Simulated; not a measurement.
**How settings change the result for random rock-salt alloy of LiF and LiH (64 atoms)**

Aim: see how far forces, energy, pressure and gap of random rock-salt alloy of LiF and LiH (64 atoms) move when the settings change, and what each change costs. A setting counts as converged where the r.m.s. difference of forces stays under 1 % of the r.m.s. force.

Program: an electronic-structure code. Level of theory: Kohn-Sham DFT, PBE, PAW (set soft_2), plane waves. Results are calculated unless marked as measured.

## (1) The structure

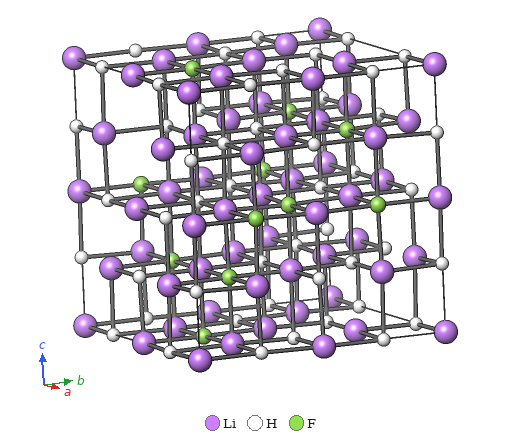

The starting structure, seen from a free direction (lithium purple, hydrogen white, fluorine green). Some periodic images of atoms are drawn too.

The cell holds 64 atoms: 32 Li, 24 H and 8 F. Its edges and angles: a = 8.138 Å, b = 8.138 Å, c = 8.138 Å, α = 90.0°, β = 90.0°, γ = 90.0°. It derives from LiF (rock-salt) and LiH, repeated 2×2×2. Rock-salt LiF, 2 x 2 x 2 conventional cells, 24 of 32 F sites given to H at random (x = 0.750), lattice by Vegard's rule (a = 4.069 Å); not relaxed, displaced by a Gaussian of 0.02 Å.

Limits known from the start: The host structure and its lattice constant were typed by rule, without a check against the phase diagram. Only the Γ point is sampled in the main run, in a cell whose shortest periodic width is 8 Å.

## (2) Plane-wave single point

The first run fixes the reference, at a cutoff of 420 eV.

File input.yaml:

```yaml
crystal:
  lattice:
    - [8.138, 0.0, 0.0]
    - [0.0, 8.138, 0.0]
    - [0.0, 0.0, 8.138]
  atoms:
    - { symbol: Li, position: [0.9994, 0.0019, 0.99933] }
    - { symbol: H, position: [0.2476, 0.99982, 0.99748] }
    - { symbol: Li, position: [0.00057, 0.24557, 0.24974] }
    - { symbol: F, position: [0.2468, 0.24986, 0.24851] }
    - { symbol: Li, position: [0.2507, 0.0014, 0.24704] }
    - { symbol: H, position: [0.99766, 0.99887, 0.25478] }
    - { symbol: Li, position: [0.25313, 0.24826, 0.99544] }
    - { symbol: H, position: [0.99766, 0.25236, 0.00042] }
    - { symbol: Li, position: [0.00312, 0.99959, 0.50193] }
    - { symbol: H, position: [0.25158, 0.99957, 0.50112] }
    - { symbol: Li, position: [0.99406, 0.2487, 0.7447] }
    - { symbol: H, position: [0.2501, 0.24931, 0.75112] }
    - { symbol: Li, position: [0.24451, 0.99749, 0.75001] }
    - { symbol: H, position: [0.00151, 0.99873, 0.74484] }
    - { symbol: Li, position: [0.25115, 0.24926, 0.5044] }
    - { symbol: F, position: [0.00105, 0.25093, 0.50175] }
    - { symbol: Li, position: [0.00288, 0.50434, 0.99792] }
    - { symbol: H, position: [0.24855, 0.49979, 0.99638] }
    - { symbol: Li, position: [0.99969, 0.75393, 0.24975] }
    - { symbol: H, position: [0.25224, 0.75273, 0.25221] }
    - { symbol: Li, position: [0.24956, 0.49994, 0.25353] }
    - { symbol: H, position: [0.99383, 0.5008, 0.2507] }
    - { symbol: Li, position: [0.24723, 0.74868, 0.00162] }
    - { symbol: H, position: [0.99983, 0.7487, 0.99731] }
    - { symbol: Li, position: [0.99872, 0.49845, 0.49663] }
    - { symbol: H, position: [0.2494, 0.4964, 0.50178] }
    - { symbol: Li, position: [0.00125, 0.74774, 0.75175] }
    - { symbol: F, position: [0.24995, 0.7477, 0.75304] }
    - { symbol: Li, position: [0.24635, 0.50349, 0.74742] }
    - { symbol: H, position: [0.00168, 0.49912, 0.75271] }
    - { symbol: Li, position: [0.25035, 0.74908, 0.49653] }
    - { symbol: F, position: [0.99905, 0.74837, 0.50105] }
    - { symbol: Li, position: [0.50345, 0.00578, 0.99985] }
    - { symbol: H, position: [0.74682, 0.99799, 0.99725] }
    - { symbol: Li, position: [0.50014, 0.24775, 0.24932] }
    - { symbol: F, position: [0.74748, 0.24912, 0.25082] }
    - { symbol: Li, position: [0.75448, 0.00135, 0.24767] }
    - { symbol: H, position: [0.50054, 0.999, 0.24747] }
    - { symbol: Li, position: [0.7544, 0.24838, 0.00192] }
    - { symbol: F, position: [0.49727, 0.25087, 0.99784] }
    - { symbol: Li, position: [0.49949, 0.99992, 0.50082] }
    - { symbol: H, position: [0.74984, 0.00138, 0.49876] }
    - { symbol: Li, position: [0.5005, 0.25011, 0.74796] }
    - { symbol: H, position: [0.74364, 0.25141, 0.74915] }
    - { symbol: Li, position: [0.74746, 0.00303, 0.75461] }
    - { symbol: H, position: [0.50149, 0.99487, 0.74854] }
    - { symbol: Li, position: [0.74351, 0.24523, 0.49985] }
    - { symbol: H, position: [0.49505, 0.25161, 0.49997] }
    - { symbol: Li, position: [0.50026, 0.49927, 0.00174] }
    - { symbol: H, position: [0.75374, 0.49783, 0.99747] }
    - { symbol: Li, position: [0.50063, 0.75219, 0.24648] }
    - { symbol: H, position: [0.74699, 0.74782, 0.25265] }
    - { symbol: Li, position: [0.74869, 0.49995, 0.2502] }
    - { symbol: H, position: [0.49957, 0.49634, 0.2498] }
    - { symbol: Li, position: [0.75022, 0.75116, 0.99881] }
    - { symbol: H, position: [0.5022, 0.74979, 0.99873] }
    - { symbol: Li, position: [0.49948, 0.5046, 0.49926] }
    - { symbol: F, position: [0.74945, 0.50135, 0.49471] }
    - { symbol: Li, position: [0.50029, 0.74983, 0.74819] }
    - { symbol: F, position: [0.7504, 0.74917, 0.74904] }
    - { symbol: Li, position: [0.74949, 0.50095, 0.75066] }
    - { symbol: H, position: [0.50148, 0.49843, 0.74865] }
    - { symbol: Li, position: [0.74673, 0.75372, 0.50106] }
    - { symbol: H, position: [0.50025, 0.74914, 0.50082] }
kpoints:
  mp_grid: { grid: [1, 1, 1] }
hamiltonian:
  xc: pbe
scf:
  occupations: { method: fixed }
output:
  forces: true
  stress: true
  populations: true
  dos:
    method: { smearing: { sigma: 0.1 } }
    de: 0.1
    projected: { site_lists: { F: [F], H: [H], Li: [Li] } }
  eigenvalues: true
  write_density: true
  write_potential: true
  volumetric_format: npy
```

On the command line:

```
$ dft run input.yaml --threads 4 --pin off --max-ram 8192MiB --backend cpu --events-out ev --progress --plain --runs-dir out
```

Numbers of over 12 decimals in the logs are rounded to 6 here.

The program printed:

```text
Engine: dft, aarch64-unknown-linux-gnu
Pseudopotentials: kind: paw
Pseudopotential: Li, paw, valence charge 3, recommended cutoff 420 eV (normal), Li.paw
Pseudopotential: H, paw, valence charge 1, recommended cutoff 420 eV (normal), H.paw
Pseudopotential: F, paw, valence charge 7, recommended cutoff 420 eV (normal), F.paw
Functional definition: PBE
  parameter kappa = 0.804
  parameter beta = 0.066725
  exchange = pbe_x(kappa = kappa, mu = beta*pi^2/3)
  correlation = pbe_c(beta = beta)
Crystal: 64 atoms, lattice volume = 538.956 Å³
Basis set: ecut = 420 eV, 10443 PW (Γ), exchange–correlation on 120×120×120 points (8 copies of the dense FFT grid, shifted against one another)
Bands: 152, of which v1, the nominal top of the filled ones, is band 88 counted from 1 (87 counted from 0)
Symmetry: 1 space group operations
Space group: P1 (ITA 1), of the structure as read, at distance tolerance 8.1e-5 Å
k-points: 1
Non-local potential: Li, projectors of the file, l = 0: 3, l = 1: 2, l = 2: 1
Non-local potential: H, projectors of the file, l = 0: 2, l = 1: 1
Non-local potential: F, projectors of the file, l = 0: 2, l = 1: 2, l = 2: 1
PAW form: soft (Blöchl's): semilocal exchange-correlation on the pseudo side does not see the compensation charge
PAW one-centre angular grid: Li, 110 points (default); XC on 64 Gauss nodes
PAW one-centre angular grid: H, 110 points (default); XC on 64 Gauss nodes
PAW one-centre angular grid: F, 110 points (default); XC on 64 Gauss nodes
Initial density: superposition of atomic densities (neutral atoms: chi_scale 0, normalization atom), corrected by the library's trained network
Initial wavefunctions: pseudopotential atomic-orbital guess
Functional: x = pbe(κ = 0.804, μ = 0.219515), c = pbe(β = 0.066725)
SCF iter   1: F=—  HF=-13440.918620 eV  |F-HF|=—  |Δ(HF+E_count)|=         —  Δρ=2.33e-3  dr2=3.82e-2  ethr=1.77e-3  ⟨swp⟩=5.0  Hψ=525  notcnv=0  defer=60
preconditioner: auto → Resta (q_TF=auto, 2.264 Å⁻¹)  ε∞=2.5  [insulator: Δε(μ)=4.135 eV  Ē_g=12.828 eV  n_scr=92 (ndim 8)  ℏωp=15.7 eV  f_vac=0.000  ε∞_Penn≈2.5]
SCF iter   2: F=—  HF=-13440.910144 eV  |F-HF|=—  |Δ(HF+E_count)|=   8.48e-3  Δρ=1.20e-3  dr2=8.47e-3  ethr=2.17e-5  ⟨swp⟩=2.0  Hψ=211  notcnv=0  defer=62
SCF iter   3: F=—  HF=-13440.910590 eV  |F-HF|=—  |Δ(HF+E_count)|=   4.46e-4  Δρ=6.55e-4  dr2=1.77e-3  ethr=4.81e-6  ⟨swp⟩=2.0  Hψ=153  notcnv=0  defer=62
SCF iter   4: F=—  HF=-13440.910480 eV  |F-HF|=—  |Δ(HF+E_count)|=   1.09e-4  Δρ=1.51e-4  dr2=7.73e-5  ethr=1.00e-6  ⟨swp⟩=2.0  Hψ=154  notcnv=0  defer=62
SCF iter   5: F=—  HF=-13440.912273 eV  |F-HF|=—  |Δ(HF+E_count)|=   1.79e-3  Δρ=3.48e-5  dr2=4.22e-6  ethr=4.39e-8  ⟨swp⟩=2.0  Hψ=184  notcnv=0  defer=59
SCF iter   6: F=—  HF=-13440.912274 eV  |F-HF|=—  |Δ(HF+E_count)|=   1.18e-6  Δρ=1.68e-5  dr2=9.13e-7  ethr=2.40e-9  ⟨swp⟩=2.0  Hψ=149  notcnv=0  defer=60
SCF iter   7: F=—  HF=-13440.912274 eV  |F-HF|=—  |Δ(HF+E_count)|=   1.94e-8  Δρ=5.37e-6  dr2=1.18e-7  ethr=5.19e-10  ⟨swp⟩=2.0  Hψ=144  notcnv=0  defer=61
SCF iter   8: F=-13440.912274 eV  HF=-13440.912274 eV  |F-HF|=2.56e-9  |Δ(HF+E_count)|=   9.54e-8  Δρ=8.54e-7  dr2=2.88e-9  ethr=5.68e-11  ⟨swp⟩=23.0  Hψ=1565  notcnv=0
SCF 1 converged in 8 iterations: F = -13440.912274 eV  dr2 = 2.88e-9
  greatest PAW one-centre occupation: 1.000 electrons in one spin orbital (limit 2), on the Li atom at site 24 (counted from 0), in its partial waves of l = 0
SCF converged after 8 iterations
Free energy (F): -13440.912274 eV
Harris-Foulkes:  -13440.912274 eV  (|F-HF|=2.56e-9)
Internal energy: -13440.912274 eV  (E = F + TS)
E sigma→0 (E₀):  -13440.912274 eV
Fermi energy:    1.428557 eV
--- Per-component energies (eV) ---
  E_band       = -3282.225939
  E_kinetic    = 2700.289625
  E_local      = -10433.820481  (includes V_loc(G=0)·N_el)
  E_nonlocal   = -440.267983
  E_hartree    = 3704.303390
  E_xc         = -1217.602289
  E_vxc        = -1565.518725  (∫ρ·V_xc dr)
  E_paw        = -2289.912851  (= ΣΔE_a)
  E_vpaw       = -951.505210  (= ΣTr[D̂ρ^β])
  E_aug_tail   = -0.008061  (compensation charges beyond the density's cutoff)
  E_ewald      = -5463.893624
  E_smearing   = -0.000000  (= −TS)
  E_closure    = -0.000000  (closes the sum)
  Σ components = -13440.912274   (vs F -13440.912274, Δ=0.00e0)
--- Forces (eV/Å), atoms counted from 1 ---
  atom   1  Li     0.05902962    -0.01081569    -0.04948087
  atom   2  H     -0.01089596     0.00192946     0.05520591
  atom   3  Li     0.01123872     0.14832946     0.06071976
  atom   4  F      0.06538292    -0.06158398     0.01294756
  atom   5  Li     0.02576393     0.02850741     0.04845097
  atom   6  H      0.03995077     0.00895575    -0.17214286
  atom   7  Li    -0.10075238     0.08652404     0.06417655
  atom   8  H     -0.00077045    -0.14545093    -0.08053379
  atom   9  Li    -0.06522134    -0.02414412    -0.00748189
  atom  10  H      0.01306781    -0.01775528    -0.03520373
  atom  11  Li     0.11809276     0.06569863     0.05896684
  atom  12  H     -0.04023809    -0.03467459    -0.07650694
  atom  13  Li     0.13971932     0.00254715     0.01256834
  atom  14  H     -0.06321054     0.04269486     0.17944077
[...]
atom  63  Li     0.11396716    -0.12903007    -0.00469798
  atom  64  H     -0.05158141     0.03539931    -0.08712291
  max |Σ_I F_I| component: 5.43e-5 eV/Å
--- Stress (GPa, compression-positive) ---
       -0.358955       0.011992      -0.002632
        0.011992      -0.613139      -0.045961
       -0.002632      -0.045961      -0.299371
  P = ⅓ Tr σ = -0.4238 GPa (-4.238 kbar)
--- Band table (eV) ---
  k-point 0: bands = ["-43.0163", "-42.9872", "-42.9767", "-42.9737", [... 136 levels ...], "13.0884", "13.2142", "13.3832", "13.4941", "13.6036", "13.7252", "13.7751", "13.9788", "14.0610", "14.1066", "14.2618", "14.3477"]
--- Löwdin populations: 64 sites ---
  site symbol       q [e]
     0     Li      2.3932
     1      H      1.5674
     2     Li      2.2980
[...]
63      H      1.5756
  spilling = 0.008294 (of n_electrons = 176.000000)
```

Elapsed: 2.8 s, on 4 threads of Arm Neoverse V2, shared host; peak memory 0.57 GiB; 9.8 s of CPU time.

The run gave:

| Quantity | Value |
| --- | --- |
| free energy | -13440.9123 eV |
| free energy per atom | -210.0143 eV/atom |
| SCF cycles | 8 |
| pressure | -0.4238 GPa |
| r.m.s. force component | 0.07627 eV/Å |
| longest force | 0.2118 eV/Å |
| Fermi energy | 1.429 eV |
| gap (highest filled to lowest empty level) | 4.115 eV |
| spilling of the projection | 0.008294 |

The r.m.s. force component of 0.076 eV/Å and the pressure of -0.42 GPa set the scale for the differences below.

## (3) K-mesh 2×2×2

A denser mesh tests the sampling of the Brillouin zone.

input.yaml, as its differences from that of step 2:

```diff
@@ -8,3 +8,3 @@
 kpoints:
-  mp_grid: { grid: [1, 1, 1] }
+  mp_grid: { grid: [2, 2, 2] }
 hamiltonian:
@@ -22,4 +22 @@
   eigenvalues: true
-  write_density: true
-  write_potential: true
-  volumetric_format: npy
```

The program printed:

```text
[...]
Crystal: 64 atoms, lattice volume = 538.956 Å³
Basis set: ecut = 420 eV, 10443 PW (Γ), exchange–correlation on 120×120×120 points (8 copies of the dense FFT grid, shifted against one another)
Bands: 152, of which v1, the nominal top of the filled ones, is band 88 counted from 1 (87 counted from 0)
Symmetry: 1 space group operations
[...]
k-points: 8
[...]
SCF iter   1: F=—  HF=-13441.735904 eV  |F-HF|=—  |Δ(HF+E_count)|=         —  Δρ=1.02e-3  dr2=8.47e-3  ethr=1.77e-3  ⟨swp⟩=5.0  Hψ=4210  notcnv=0  defer=477
[...]
SCF iter   7: F=—  HF=-13441.736738 eV  |F-HF|=—  |Δ(HF+E_count)|=   2.45e-7  Δρ=5.59e-6  dr2=1.03e-7  ethr=5.68e-11  ⟨swp⟩=17.6  Hψ=9490  notcnv=0
SCF iter   8: F=-13441.736738 eV  HF=-13441.736738 eV  |F-HF|=1.02e-8  |Δ(HF+E_count)|=   2.52e-9  Δρ=2.32e-6  dr2=1.82e-8  ethr=5.68e-11  ⟨swp⟩=3.0  Hψ=2338  notcnv=0
SCF 1 converged in 8 iterations: F = -13441.736738 eV  dr2 = 1.82e-8
[...]
SCF converged after 8 iterations
Free energy (F): -13441.736738 eV
[...]
Internal energy: -13441.736738 eV  (E = F + TS)
E sigma→0 (E₀):  -13441.736738 eV
Fermi energy:    1.385244 eV
[...]
Σ components = -13441.736738   (vs F -13441.736738, Δ=0.00e0)
--- Forces (eV/Å), atoms counted from 1 ---
  atom   1  Li     0.05045945    -0.02396642    -0.04782583
  atom   2  H     -0.02588273    -0.01756250     0.05849399
  atom   3  Li     0.01571684     0.15596596     0.06540721
  atom   4  F      0.06059197    -0.05891401     0.01727272
[...]
atom  64  H     -0.06897965     0.05429701    -0.07269652
  max |Σ_I F_I| component: 6.07e-5 eV/Å
--- Stress (GPa, compression-positive) ---
       -0.919187       0.007508      -0.007035
        0.007508      -0.936319      -0.031160
       -0.007035      -0.031160      -0.934512
  P = ⅓ Tr σ = -0.9300 GPa (-9.300 kbar)
--- Band table (eV; the first three rows and the last of 8) ---
[...]
--- Löwdin populations: 64 sites ---
  site symbol       q [e]
     0     Li      2.3805
     1      H      1.5722
     2     Li      2.2915
[...]
63      H      1.5751
  spilling = 0.009286 (of n_electrons = 176.000000)
```

Run time: 17 s. Hardware: 4 threads; peak memory 2.1 GiB.

Forces differ from the reference by 17 meV/Å r.m.s., 22 % of their size, far over a tolerance of 1 %; the energy by -13 meV/atom, the pressure by -0.51 GPa and the gap by +0.034 eV. This is the tighter run, so the reference isn't converged in this setting (nor is this run shown to be).

## (4) Own harder PAW set (1050 eV)

The potentials are swapped, which tests an error that a higher cutoff doesn't remove. Both sets freeze the same number of core electrons. Besides, the cutoff goes from 420 to 1050 eV.

This step: Kohn-Sham DFT, PBE, PAW (dft set), plane waves.

input.yaml, as its differences from that of step 3:

```diff
@@ -8,5 +8,6 @@
 kpoints:
-  mp_grid: { grid: [2, 2, 2] }
+  mp_grid: { grid: [1, 1, 1] }
 hamiltonian:
   xc: pbe
+  pseudopotentials: { kind: paw, source: dft }
 scf:
```

The program printed:

```text
[...]
Crystal: 64 atoms, lattice volume = 538.956 Å³
Basis set: ecut = 1050 eV, 41851 PW (Γ), exchange–correlation on 180×180×180 points (8 copies of the dense FFT grid, shifted against one another)
Bands: 152, of which v1, the nominal top of the filled ones, is band 88 counted from 1 (87 counted from 0)
Symmetry: 1 space group operations
[...]
k-points: 1
[...]
SCF iter   1: F=—  HF=-13507.240339 eV  |F-HF|=—  |Δ(HF+E_count)|=         —  Δρ=2.64e-1  dr2=4.54e2  ethr=3.10e-3  ⟨swp⟩=6.0  Hψ=568  notcnv=0  defer=59
[...]
SCF iter  11: F=—  HF=-13441.202169 eV  |F-HF|=—  |Δ(HF+E_count)|=   5.11e-4  Δρ=1.06e-5  dr2=3.55e-7  ethr=2.24e-9  ⟨swp⟩=2.0  Hψ=240  notcnv=0  defer=62
SCF iter  12: F=-13441.202170 eV  HF=-13441.202170 eV  |F-HF|=1.77e-8  |Δ(HF+E_count)|=   1.72e-7  Δρ=3.79e-6  dr2=4.27e-8  ethr=5.68e-11  ⟨swp⟩=20.0  Hψ=1444  notcnv=0
SCF 1 converged in 12 iterations: F = -13441.202170 eV  dr2 = 4.27e-8
[...]
SCF converged after 12 iterations
Free energy (F): -13441.202170 eV
[...]
Internal energy: -13441.202170 eV  (E = F + TS)
E sigma→0 (E₀):  -13441.202170 eV
Fermi energy:    1.297061 eV
[...]
Σ components = -13441.202170   (vs F -13441.202170, Δ=0.00e0)
--- Forces (eV/Å), atoms counted from 1 ---
  atom   1  Li     0.05908225    -0.01066753    -0.04944103
  atom   2  H     -0.01066927     0.00239713     0.05506419
  atom   3  Li     0.01092600     0.14818123     0.06120448
  atom   4  F      0.06570449    -0.06156985     0.01302321
[...]
atom  64  H     -0.05118596     0.03509174    -0.08642423
  max |Σ_I F_I| component: 8.40e-5 eV/Å
--- Stress (GPa, compression-positive) ---
       -0.388712       0.011953      -0.002656
        0.011953      -0.642075      -0.045831
       -0.002656      -0.045831      -0.327479
  P = ⅓ Tr σ = -0.4528 GPa (-4.528 kbar)
--- Band table (eV) ---
[...]
--- Löwdin populations: 64 sites ---
  site symbol       q [e]
     0     Li      2.3890
     1      H      1.5719
     2     Li      2.2938
[...]
63      H      1.5800
  spilling = 0.008566 (of n_electrons = 176.000000)
```

Wall time 11 s (4 threads); peak memory 1.5 GiB; 40 s of CPU time.

Keys that differ from the reference: hamiltonian.pseudopotentials.kind = "paw" and hamiltonian.pseudopotentials.source = "dft".

Forces differ from the reference by 0.35 meV/Å r.m.s., 0.45 % of their size; the pressure by -0.029 GPa.

[end of part 1 of 3]

[Logs are printed without paths, hosts, clocks, repeated set-up lines and the standing remarks that a program may print on its own settings, such as how far it seeks lower states.]

[Hosts, paths, dates, database ids (printed as entryN), source tags and the programs' standing remarks are cut or masked in the printed files.]
